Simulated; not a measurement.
## The complex V_N-V_Al in AlN (F-43m) at charge +2

Wanted: the geometry of V_N-V_Al at charge +2 in AlN (F-43m), and the states that it brings. We take a cell of 54 host atoms with 1 N and 1 Al taken out.

Main program and level: unnamed code; plane-wave PAW DFT, r2SCAN, HSE06 and PBE0; relaxation and single points of a defect supercell at fixed charge in a uniform background.

## Step 1: Starting point

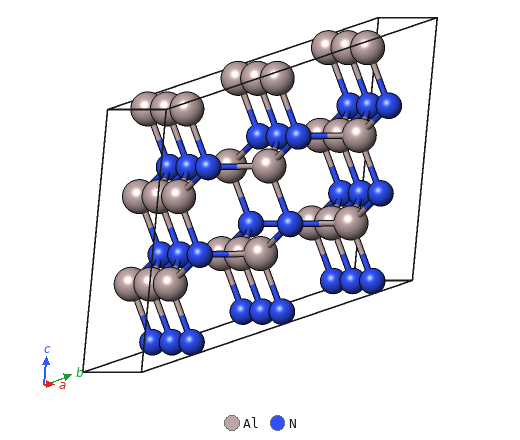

The cell as given, slightly off an axis (aluminium light grey, nitrogen blue).

The cell holds 52 atoms: 26 Al and 26 N. Its edges and angles: a = 9.269 Å, b = 9.269 Å, c = 9.269 Å, α = 60.0°, β = 60.0°, γ = 60.0°. It derives from AlN (space group F-43m). Nearest the centre at fractional (0.375, 0.375, 0.542): N28 at 2.38 Å, N12 at 2.38 Å, N24 at 2.38 Å, Al31 at 2.38 Å, Al43 at 2.38 Å, Al27 at 2.38 Å, Al33 at 3.23 Å, Al45 at 3.23 Å. The cell carries charge +2.

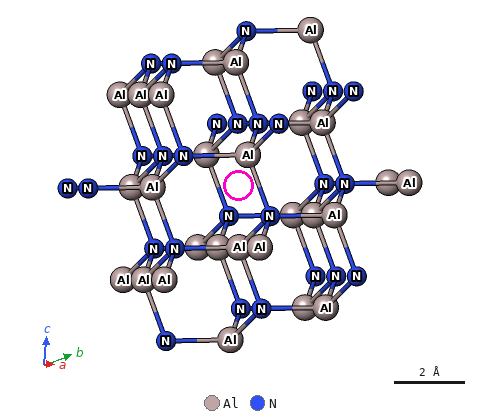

The atoms within 5 Å of the centre. A ring marks the centre wherever it is empty.

Structure file:

```xyz
52
Lattice="0.0000 6.5542 6.5542 6.5542 0.0000 6.5542 6.5542 6.5542 0.0000" Properties=species:S:1:pos:R:3 pbc="T T T"
Al    0.0000    0.0000    0.0000
N     1.0924    1.0924    1.0924
Al    2.1847    2.1847    0.0000
N     3.2771    3.2771    1.0924
Al    4.3695    4.3695    0.0000
N     5.4618    5.4618    1.0924
Al    2.1847    0.0000    2.1847
N     3.2771    1.0924    3.2771
Al    4.3695    2.1847    2.1847
N     5.4618    3.2771    3.2771
Al    6.5542    4.3695    2.1847
N     7.6466    5.4618    3.2771
Al    4.3695    0.0000    4.3695
N     5.4618    1.0924    5.4618
Al    6.5542    2.1847    4.3695
N     7.6466    3.2771    5.4618
Al    8.7389    4.3695    4.3695
N     9.8313    5.4618    5.4618
Al    0.0000    2.1847    2.1847
N     1.0924    3.2771    3.2771
Al    2.1847    4.3695    2.1847
N     3.2771    5.4618    3.2771
Al    4.3695    6.5542    2.1847
N     5.4618    7.6466    3.2771
Al    2.1847    2.1847    4.3695
N     3.2771    3.2771    5.4618
Al    4.3695    4.3695    4.3695
N     7.6466    7.6466    5.4618
Al    4.3695    2.1847    6.5542
N     5.4618    3.2771    7.6466
Al    6.5542    4.3695    6.5542
N     7.6466    5.4618    7.6466
Al    8.7389    6.5542    6.5542
N     9.8313    7.6466    7.6466
Al    0.0000    4.3695    4.3695
N     1.0924    5.4618    5.4618
Al    2.1847    6.5542    4.3695
N     3.2771    7.6466    5.4618
Al    4.3695    8.7389    4.3695
N     5.4618    9.8313    5.4618
Al    2.1847    4.3695    6.5542
N     3.2771    5.4618    7.6466
Al    4.3695    6.5542    6.5542
N     5.4618    7.6466    7.6466
Al    6.5542    8.7389    6.5542
N     7.6466    9.8313    7.6466
Al    4.3695    4.3695    8.7389
N     5.4618    5.4618    9.8313
Al    6.5542    6.5542    8.7389
N     7.6466    7.6466    9.8313
Al    8.7389    8.7389    8.7389
N     9.8313    9.8313    9.8313
```

Known beforehand: the electronic dielectric constant, 4.64, and the static one, 8.51, computed on the host (DFPT, PBEsol, on the r2SCAN cell), and a cell off the functional's own equilibrium shifts the ionic part.

The cell's shortest repeat is 9.3 Å.

The total moment is held at 2 μB.

## Step 2: Geometry, r2SCAN

Each atom starts 0.05 Å or so off its site in a random direction: a symmetric start keeps its symmetry, and would miss off-centre moves and Jahn–Teller distortions. Forces are taken at one point at (¼, ¼, ¼). The cell holds 2 electrons fewer than the neutral one, with a uniform background that keeps it neutral on the whole. The moment is locked at 2 μB to get this spin state; other moments, where tried, are runs of their own.

The input, qp2_M2.relax/input.yaml:

```yaml
crystal:
  lattice:
    - [0.0, 2.18472995, 2.18472995]
    - [2.18472995, 0.0, 2.18472995]
    - [2.18472995, 2.18472995, 0.0]
  atoms:
    - { symbol: Al, position: [0.0, 0.0, 0.0] }
    - { symbol: "N", position: [0.25, 0.25, 0.25] }
  supercell: [3, 3, 3]
  defects: [{ vacancy: 27 }, { vacancy: 28 }]
total_charge: 2
basis:
  ecutwfc: 500
  xc_grid: 2
hamiltonian:
  xc: r2scan
  pseudopotentials: { kind: paw, paw: { folder: soft_1 } }
kpoints:
  mp_grid: { grid: [1, 1, 1], shift: [0.25, 0.25, 0.25] }
magnetization:
  spin_polarized: true
  initial_magnetization: 2
  spin_locking: { lock_magnetization: hard }
scf:
  occupations: { method: fixed }
  max_iter: 100
output:
  forces: true
  charged_corrections:
    epsilon: 4.64
    static_epsilon: 8.51
    defect_position: [0.375, 0.375, 0.541667]
relax:
  f_tol: 0.02
  max_steps: 60
  random_displacement: { amplitude: 0.05, seed: 3568 }
checkpoint:
  write: "../qp2_M2.relax.run"
  compress: false
  write_wavefunctions: true
  write_every: 100000
```

On the command line:

```sh
> dft run input.yaml --threads 8 --pin off --max-ram 18841MiB --backend cpu --events-out ev --progress --plain --runs-dir out
```

Numbers of over 12 decimals in the logs are rounded to 6 here.

Output:

```text
[... repeated set-up lines and file paths are left out, and long positions are rounded to six places ...]
Warning: This run holds its total moment fixed (magnetization.spin_locking.lock_magnetization: hard) and mixes its density by anderson or broyden (scf.mixing.algorithm, typed or taken by auto). [...]
Engine: dft, aarch64-unknown-linux-gnu
Pseudopotentials: kind: paw
Pseudopotential: Al, paw, valence charge 3, recommended cutoff 500 eV (meta_gga), soft_1/Al.paw
Pseudopotential: N, paw, valence charge 5, recommended cutoff 500 eV (meta_gga), soft_1/N.paw
Functional definition: r2SCAN
  parameter k0 = 0.174
  parameter k1 = 0.065
  parameter a1 = 4.9479
  exchange = r2scan_x(k0 = k0, k1 = k1, a1 = a1)
  correlation = r2scan_c
Crystal: 52 atoms, lattice volume = 563.102 Å³
Basis set: ecut = 500 eV, 14331 PW (Γ), exchange–correlation on 144×144×144 points (8 copies of the dense FFT grid, shifted against one another)
Bands: 156, of which v1, the nominal top of the filled ones, is band 103 counted from 1 (102 counted from 0)
Symmetry: 1 space group operations
k-points: 1
Non-local potential: Al, projectors of the file, l = 0: 2, l = 1: 2, l = 2: 1
Non-local potential: N, projectors of the file, l = 0: 2, l = 1: 2, l = 2: 1
PAW form: soft (Blöchl's): semilocal exchange-correlation on the pseudo side does not see the compensation charge
PAW frozen core: Al, regenerated for the run's functional (the file was generated under x = pbe(κ = 0.804, μ = 0.219515), c = pbe(β = 0.066725))
PAW frozen core: N, regenerated for the run's functional (the file was generated under x = pbe(κ = 0.804, μ = 0.219515), c = pbe(β = 0.066725))
PAW one-centre angular grid: Al, 302 points (default); XC on 160 Gauss nodes
PAW one-centre angular grid: N, 302 points (default); XC on 160 Gauss nodes
Initial density: superposition of atomic densities (chi_scale 0.1, normalization cell, long waves kept (reshape's long-wave potential 0.13 eV rms))
Starting moments: Σ|m| = 2 μB on 52 of 52 sites
Initial wavefunctions: pseudopotential atomic-orbital guess
Functional: x = r2scan, c = r2scan; τ floored in thin density (d = 2e-4 eV/Å³)
SCF iter   1: F=—  HF=-24176.646050 eV  |F-HF|=—  |Δ(HF+E_count)|=         —  Δρ=7.37e-2 (↑7.23e-2 ↓7.37e-2)  dr2=1.52e2  dr2_τ=3.80e0  dr2_m=9.41e-1  M=2.000 μB ∫|m|=2.026 μB  β_m=1.20  ethr=3.10e-3  ⟨swp⟩=5.0  Hψ=1028  notcnv=0  defer=100
preconditioner: auto → Resta (q_TF=auto, 2.307 Å⁻¹)  ε∞=3.3  [insulator: Δε(μ)=1.071 eV  Ē_g=14.932 eV  n_scr=112 (ndim 8)  ℏωp=22.5 eV  f_vac=0.000  ε∞_Penn≈3.3]
spin=Collinear: Resta preconditioning applied to the charge; magnetization (m = ρ↑ − ρ↓) channel mixes plain (no charge-response kernel on spin).
SCF iter   2: F=—  HF=-24146.256294 eV  |F-HF|=—  |Δ(HF+E_count)|=    3.04e1  Δρ=3.66e-2 (↑3.66e-2 ↓3.63e-2)  dr2=4.11e1  dr2_τ=3.27e-1  dr2_m=5.48e-3  M=2.000 μB ∫|m|=2.246 μB  β_m=1.20  ethr=3.10e-3  ⟨swp⟩=3.0  Hψ=548  notcnv=0  defer=101  κ⁻¹=1.0e0(r=1)
SCF iter   3: F=—  HF=-24140.775116 eV  |F-HF|=—  |Δ(HF+E_count)|=    5.48e0  Δρ=1.90e-2 (↑1.85e-2 ↓1.90e-2)  dr2=5.55e0  dr2_τ=5.67e-2  dr2_m=2.06e-2  M=2.000 μB ∫|m|=2.623 μB  β_m=1.20  ethr=3.10e-3  ⟨swp⟩=3.0  Hψ=490  notcnv=0  defer=101  κ⁻¹=8.6e-2(r=2)
SCF iter   4: F=—  HF=-24141.130535 eV  |F-HF|=—  |Δ(HF+E_count)|=   3.55e-1  Δρ=1.37e-2 (↑1.34e-2 ↓1.37e-2)  dr2=2.33e0  dr2_τ=3.38e-2  dr2_m=1.82e-2  M=2.000 μB ∫|m|=3.098 μB  β_m=1.20  ethr=2.69e-3  ⟨swp⟩=2.0  Hψ=319  notcnv=0  defer=102  κ⁻¹=1.7e-2(r=3)
SCF iter   5: F=—  HF=-24141.447347 eV  |F-HF|=—  |Δ(HF+E_count)|=   3.17e-1  Δρ=7.05e-3 (↑6.49e-3 ↓7.05e-3)  dr2=7.70e-1  dr2_τ=1.11e-2  dr2_m=6.11e-3  M=2.000 μB ∫|m|=3.920 μB  β_m=1.20  ethr=1.13e-3  ⟨swp⟩=2.5  Hψ=433  notcnv=0  defer=102  κ⁻¹=7.2e-3(r=4)
SCF iter   6: F=—  HF=-24141.345390 eV  |F-HF|=—  |Δ(HF+E_count)|=   1.02e-1  Δρ=2.74e-3 (↑2.74e-3 ↓1.97e-3)  dr2=9.98e-2  dr2_τ=1.02e-2  dr2_m=1.33e-2  M=2.000 μB ∫|m|=4.161 μB  β_m=1.20  ethr=3.74e-4  ⟨swp⟩=3.0  Hψ=383  notcnv=0  defer=101  κ⁻¹=9.2e-4(r=5)
SCF iter   7: F=—  HF=-24141.551740 eV  |F-HF|=—  |Δ(HF+E_count)|=   2.06e-1  Δρ=7.72e-3 (↑1.20e-3 ↓7.72e-3)  dr2=8.24e-1  dr2_τ=7.65e-3  dr2_m=7.12e-2  M=2.000 μB ∫|m|=4.106 μB  β_m=1.20  ethr=4.84e-5  ⟨swp⟩=3.5  Hψ=538  notcnv=0  defer=102  κ⁻¹=9.2e-4(r=6)
SCF iter   8: F=—  HF=-24141.556753 eV  |F-HF|=—  |Δ(HF+E_count)|=   5.01e-3  Δρ=7.54e-3 (↑1.18e-3 ↓7.54e-3)  dr2=8.12e-1  dr2_τ=7.09e-3  dr2_m=6.53e-2  M=2.000 μB ∫|m|=4.105 μB  β_m=1.20  ethr=4.84e-5  ⟨swp⟩=1.5  Hψ=217  notcnv=0  defer=102  κ⁻¹=4.8e-6(r=7)
SCF iter   9: F=—  HF=-24141.539304 eV  |F-HF|=—  |Δ(HF+E_count)|=   1.74e-2  Δρ=5.85e-3 (↑1.14e-3 ↓5.85e-3)  dr2=5.26e-1  dr2_τ=4.04e-3  dr2_m=3.71e-2  M=2.000 μB ∫|m|=4.093 μB  β_m=1.20  ethr=4.84e-5  ⟨swp⟩=2.0  Hψ=401  notcnv=0  defer=102  κ⁻¹=3.3e-6(r=8)
SCF iter  10: F=—  HF=-24141.520559 eV  |F-HF|=—  |Δ(HF+E_count)|=   1.87e-2  Δρ=4.23e-3 (↑9.74e-4 ↓4.23e-3)  dr2=2.77e-1  dr2_τ=2.07e-3  dr2_m=1.91e-2  M=2.000 μB ∫|m|=4.083 μB  β_m=1.20  ethr=4.84e-5  ⟨swp⟩=2.0  Hψ=261  notcnv=0  defer=102  κ⁻¹=5.8e-6(r=8)
SCF iter  11: F=—  HF=-24141.513775 eV  |F-HF|=—  |Δ(HF+E_count)|=   6.78e-3  Δρ=2.99e-3 (↑9.17e-4 ↓2.99e-3)  dr2=1.32e-1  dr2_τ=9.51e-4  dr2_m=9.61e-3  M=2.000 μB ∫|m|=4.058 μB  β_m=1.20  ethr=4.84e-5  ⟨swp⟩=2.0  Hψ=272  notcnv=0  defer=101  κ⁻¹=9.6e-5(r=8)
SCF iter  12: F=—  HF=-24141.514025 eV  |F-HF|=—  |Δ(HF+E_count)|=   2.49e-4  Δρ=9.15e-4 (↑6.53e-4 ↓9.15e-4)  dr2=9.80e-3  dr2_τ=8.21e-5  dr2_m=6.05e-4  M=2.000 μB ∫|m|=3.985 μB  β_m=1.20  ethr=4.84e-5  ⟨swp⟩=2.0  Hψ=340  notcnv=0  defer=102  κ⁻¹=1.6e-4(r=8)
SCF iter  13: F=—  HF=-24141.515030 eV  |F-HF|=—  |Δ(HF+E_count)|=   1.01e-3  Δρ=5.10e-4 (↑4.20e-4 ↓5.10e-4)  dr2=2.99e-3  dr2_τ=2.92e-5  dr2_m=1.40e-4  M=2.000 μB ∫|m|=3.963 μB  β_m=1.20  ethr=4.76e-6  ⟨swp⟩=2.0  Hψ=433  notcnv=0  defer=102  κ⁻¹=1.4e-4(r=8)
SCF iter  14: F=—  HF=-24141.515430 eV  |F-HF|=—  |Δ(HF+E_count)|=   4.00e-4  Δρ=3.57e-4 (↑2.72e-4 ↓3.57e-4)  dr2=1.65e-3  dr2_τ=1.21e-5  dr2_m=5.78e-5  M=2.000 μB ∫|m|=3.956 μB  β_m=1.20  ethr=1.45e-6  ⟨swp⟩=2.0  Hψ=395  notcnv=0  defer=102  κ⁻¹=1.5e-4(r=8)
SCF iter  15: F=—  HF=-24141.515697 eV  |F-HF|=—  |Δ(HF+E_count)|=   2.67e-4  Δρ=3.87e-4 (↑1.77e-4 ↓3.87e-4)  dr2=2.00e-3  dr2_τ=1.79e-5  dr2_m=1.39e-4  M=2.000 μB ∫|m|=3.945 μB  β_m=1.20  ethr=8.01e-7  ⟨swp⟩=2.0  Hψ=400  notcnv=0  defer=102  κ⁻¹=4.3e-4(r=8)
SCF iter  16: F=—  HF=-24141.515729 eV  |F-HF|=—  |Δ(HF+E_count)|=   3.19e-5  Δρ=2.87e-4 (↑1.45e-4 ↓2.87e-4)  dr2=8.75e-4  dr2_τ=6.04e-6  dr2_m=4.89e-5  M=2.000 μB ∫|m|=3.951 μB  β_m=1.20  ethr=8.01e-7  ⟨swp⟩=2.0  Hψ=387  notcnv=0  defer=102  κ⁻¹=3.8e-4(r=8)
[...]
SCF iter   3: F=—  HF=-24144.923990 eV  |F-HF|=—  |Δ(HF+E_count)|=   1.43e-4  Δρ=1.61e-4 (↑1.59e-4 ↓1.61e-4)  dr2=3.64e-4  dr2_τ=5.20e-6  dr2_m=7.35e-6  M=2.000 μB ∫|m|=2.290 μB  β_m=1.20  ethr=6.63e-7  ⟨swp⟩=2.0  Hψ=336  notcnv=0  defer=90  κ⁻¹=1.6e-1(r=2)
SCF iter   4: F=—  HF=-24144.924033 eV  |F-HF|=—  |Δ(HF+E_count)|=   4.30e-5  Δρ=1.08e-4 (↑9.15e-5 ↓1.08e-4)  dr2=1.59e-4  dr2_τ=1.20e-6  dr2_m=3.81e-6  M=2.000 μB ∫|m|=2.291 μB  β_m=1.20  ethr=1.77e-7  ⟨swp⟩=2.0  Hψ=303  notcnv=0  defer=90  κ⁻¹=1.2e-2(r=3)
SCF iter   5: F=—  HF=-24144.924026 eV  |F-HF|=—  |Δ(HF+E_count)|=   6.84e-6  Δρ=5.10e-5 (↑4.60e-5 ↓5.10e-5)  dr2=2.97e-5  dr2_τ=5.90e-7  dr2_m=1.43e-6  M=2.000 μB ∫|m|=2.291 μB  β_m=1.20  ethr=7.70e-8  ⟨swp⟩=2.0  Hψ=402  notcnv=0  defer=90  κ⁻¹=5.4e-3(r=4)
SCF iter   6: F=—  HF=-24144.923806 eV  |F-HF|=—  |Δ(HF+E_count)|=   2.20e-4  Δρ=2.96e-5 (↑2.53e-5 ↓2.96e-5)  dr2=1.06e-5  dr2_τ=1.90e-7  dr2_m=6.96e-7  M=2.000 μB ∫|m|=2.291 μB  β_m=1.20  ethr=1.44e-8  ⟨swp⟩=2.5  Hψ=404  notcnv=0  defer=90  κ⁻¹=1.5e-3(r=5)
SCF iter   7: F=—  HF=-24144.923808 eV  |F-HF|=—  |Δ(HF+E_count)|=   1.76e-6  Δρ=1.48e-5 (↑1.48e-5 ↓1.35e-5)  dr2=2.75e-6  dr2_τ=2.25e-8  dr2_m=1.51e-8  M=2.000 μB ∫|m|=2.291 μB  β_m=1.20  ethr=5.14e-9  ⟨swp⟩=2.0  Hψ=402  notcnv=0  defer=90  κ⁻¹=2.0e-4(r=6)
SCF iter   8: F=—  HF=-24144.923809 eV  |F-HF|=—  |Δ(HF+E_count)|=   7.69e-7  Δρ=6.13e-6 (↑4.30e-6 ↓6.13e-6)  dr2=3.33e-7  dr2_τ=3.90e-9  dr2_m=1.52e-8  M=2.000 μB ∫|m|=2.291 μB  β_m=1.20  ethr=1.33e-9  ⟨swp⟩=2.0  Hψ=345  notcnv=0  defer=90  κ⁻¹=4.2e-5(r=7)
SCF iter   9: F=-24144.923809 eV  HF=-24144.923809 eV  |F-HF|=4.53e-8  |Δ(HF+E_count)|=   1.28e-7  Δρ=1.98e-6 (↑1.81e-6 ↓1.98e-6)  dr2=4.31e-8  dr2_τ=7.37e-10  dr2_m=1.11e-9  M=2.000 μB ∫|m|=2.291 μB  ethr=4.85e-11  ⟨swp⟩=4.0  Hψ=790  notcnv=0
SCF 8 converged in 9 iterations: F = -24144.923809 eV  dr2 = 4.31e-8
relax step   8: F+E_penalty+E_count = -24144.92380906 eV  Δ(F+E_penalty+E_count) = -6.877e-4 eV  max|allowed force component| = 6.322e-3 eV/Å  Δτ_max = 0.0071 Å  (9 SCF iters, accepted)
NSCF: frozen V_eff on 1 k-points
the band table was solved once a step of the walk had ended and its energy, with any forces and stress, was formed, with the checks that follow a solve (1872 applications of the Hamiltonian). They found nothing against the state; [...]
iter 1 solved again at ethr=2.10e-11 eV; its pass at ethr=3.10e-3 eV (dr2=4.32e-8 eV) is discarded
SCF iter   1: F=—  HF=-24144.923809 eV  |F-HF|=—  |Δ(HF+E_count)|=         —  Δρ=1.98e-6 (↑1.81e-6 ↓1.98e-6)  dr2=4.31e-8  dr2_τ=7.37e-10  dr2_m=1.12e-9  M=2.000 μB ∫|m|=2.291 μB  β_m=1.20  ethr=2.10e-11  ⟨swp⟩=1.0  Hψ=870  notcnv=0
SCF iter   2: F=-24144.923809 eV  HF=-24144.923809 eV  |F-HF|=2.71e-8  |Δ(HF+E_count)|=   2.43e-8  Δρ=1.38e-6 (↑1.35e-6 ↓1.38e-6)  dr2=2.40e-8  dr2_τ=3.19e-10  dr2_m=7.30e-11  M=2.000 μB ∫|m|=2.291 μB  ethr=2.09e-11  ⟨swp⟩=3.0  Hψ=638  notcnv=0
SCF 9 converged in 2 iterations: F = -24144.923809 eV  dr2 = 2.40e-8
NSCF: frozen V_eff on 1 k-points
the band table was solved once a step of the walk had ended and its energy, with any forces and stress, was formed, with the checks that follow a solve (1266 applications of the Hamiltonian). They found nothing against the state; [...]
SCF converged after 2 iterations
Stability not checked: this state was not tested for a lower state beside it, because the mixer in use, unlike msr1, does not test its closes by its own steps (another_mixer; see scf.mixing.algorithm and scf.lower_state_search)
Magnetization: 2.0000 μB (104.0000 up, 102.0000 down)
Absolute magnetization: 2.2946 μB (∫|ρ↑−ρ↓|, with the PAW one-centre terms)
Spin contamination: 0.0291 ħ² per cell (⟨S²⟩ above its minimum at these occupations)
Per-site moments (μB) at R_I (Å): [(2.68809814847926e-5, 0.778203), (-0.00156633, 0.773380), (-0.000179389, 0.773380), [... 49 left out ...]
Free energy (F): -24144.923809 eV
Harris-Foulkes:  -24144.923809 eV  (|F-HF|=2.71e-8)
Internal energy: -24144.923809 eV  (E = F + TS)
E sigma→0 (E₀):  -24144.923809 eV
Fermi energy:    6.701158 (↑ 6.425340, ↓ 6.701158) eV
--- Per-component energies (eV) ---
  E_band       = 198.022239
  E_kinetic    = 4074.752884
  E_local      = -6112.249593  (includes V_loc(G=0)·N_el)
  E_nonlocal   = 1134.754272
  E_hartree    = 2304.706306
  E_xc         = -2480.133318
  E_vxc        = -3031.540618  (∫ρ·V_xc dr)
  E_paw        = -15729.119557  (= ΣΔE_a)
  E_vpaw       = -639.220192  (= ΣTr[D̂ρ^β])
  E_aug_tail   = -0.000191  (compensation charges beyond the density's cutoff)
  E_vtau       = 162.112525  (kinetic-family band-sum trace: ∫τ·v_τ [+ j·A + Jᵃ·Aᵃ] dr)
  E_ewald      = -7335.303119
  E_core_change = -2.331495  (= ΣΔE_core)
  E_smearing   = -0.000000  (= −TS)
  E_closure    = 0.000000  (closes the sum)
  E_deformation_potential = 33.121952  (in the stress; not in F)
  Σ components = -24144.923809   (vs F -24144.923809, Δ=0.00e0)
--- Forces (eV/Å), atoms counted from 1 ---
  atom   1  Al    -0.00033664    -0.00046135    -0.00202475
  atom   2  N     -0.00009934    -0.00002164     0.00175225
  [... 9 atoms left out ...]
  atom  12  N     -0.00045629    -0.00086548     0.00019411
  [... 11 atoms left out ...]
  atom  24  N     -0.00144401    -0.00017645    -0.00083002
  [... 2 atoms left out ...]
  atom  27  Al     0.00011478    -0.00002952     0.00101784
  atom  28  N      0.00206541     0.00067182    -0.00031625
  [... 2 atoms left out ...]
  atom  31  Al    -0.00000007     0.00024555     0.00002393
  atom  32  N      0.00094074     0.00019360    -0.00060233
  atom  33  Al     0.00033854    -0.00257992     0.00209180
  [... 5 atoms left out ...]
  atom  39  Al     0.00124126     0.00020118    -0.00128897
  [... 3 atoms left out ...]
  atom  43  Al     0.00050299     0.00037147    -0.00055915
  [... 1 atom left out ...]
  atom  45  Al    -0.00314132     0.00106429     0.00207587
  [... 7 atoms left out ...]
  max |Σ_I F_I| component: 1.88e-2 eV/Å
--- Charged-cell corrections in eV (Makov–Payne, q = +2.000 e, ε = 8.510) ---
  F (periodic)     = -24144.923809  (uncorrected; the corrections below are reported, never added to it)
  E_corr1          = +1.183667  (monopole, q²α_M/2εL)
  F Makov-Payne    = -24143.740142  (F + E_corr1; no measured alignment; for a localised charge, not one spread in a band: unchecked)
  no potential alignment in this run, which stands beside a crystal: run the host's input off dft write-host-input, and read the two finished runs by dft place-levels (neither reads a slab, a wire or a sheet, whose cell leaves a vacuum)
--- Band table (eV) ---
  k-point 0 ↑: bands = ["-9.4235", "-8.7570", "-8.4896", "-8.3381", [... 148 left out ...] "17.5884", "17.6481", "17.6528", "17.9464"]
  k-point 0 ↓: bands = ["-9.3785", "-8.7161", "-8.4774", "-8.2977", [... 148 left out ...] "17.6611", "17.6922", "17.7069", "18.0172"]
--- Relaxed structure (8 steps of the walk, 7 accepted, 0 SCFs on fresh bases) ---
  F+E_penalty+E_count = -24144.92380906 eV   max|allowed force component| = 6.322e-3 eV/Å
  atoms:
    - { symbol: Al, position: [0.000369, -0.000564, -0.000242] }
    - { symbol: N, position: [0.083688, 0.082741, 0.085287] }
    [... 9 atoms left out ...]
    - { symbol: N, position: [0.059407, 0.425971, 0.756997] }
    [... 11 atoms left out ...]
    - { symbol: N, position: [0.426879, 0.058549, 0.756968] }
    [... 2 atoms left out ...]
    - { symbol: Al, position: [0.317504, 0.316547, 0.320266] }
    - { symbol: N, position: [0.427874, 0.426938, 0.758989] }
    [... 2 atoms left out ...]
    - { symbol: Al, position: [0.317937, 0.712623, 0.319420] }
    - { symbol: N, position: [0.418044, 0.748980, 0.418259] }
    - { symbol: Al, position: [0.330139, 0.669204, 0.668878] }
    [... 5 atoms left out ...]
    - { symbol: Al, position: [0.668805, 0.000155, 0.668504] }
    [... 3 atoms left out ...]
    - { symbol: Al, position: [0.713579, 0.316970, 0.319435] }
    [... 1 atom left out ...]
    - { symbol: Al, position: [0.670130, 0.329213, 0.668884] }
    [... 7 atoms left out ...]
```

Run time: 81 s. Hardware: 8 threads of Arm Neoverse V2, shared host; peak memory 1.8 GiB; 10 min of CPU time.

(Continued in part 2 of 3.)

[Logs are printed without paths, hosts, clocks, repeated set-up lines and the standing remarks that a program may print on its own settings, such as how far it seeks lower states.]

[Hosts, paths, dates, database ids (printed as entryN), source tags and the programs' standing remarks are cut or masked in the printed files.]

[A defect's name tells the site on which it was built; relaxed atoms can leave that site.]

[For some hosts the program warned that the k-mesh of the response run may be too coarse for force constants and the static dielectric constant; such warnings are not shown here.]
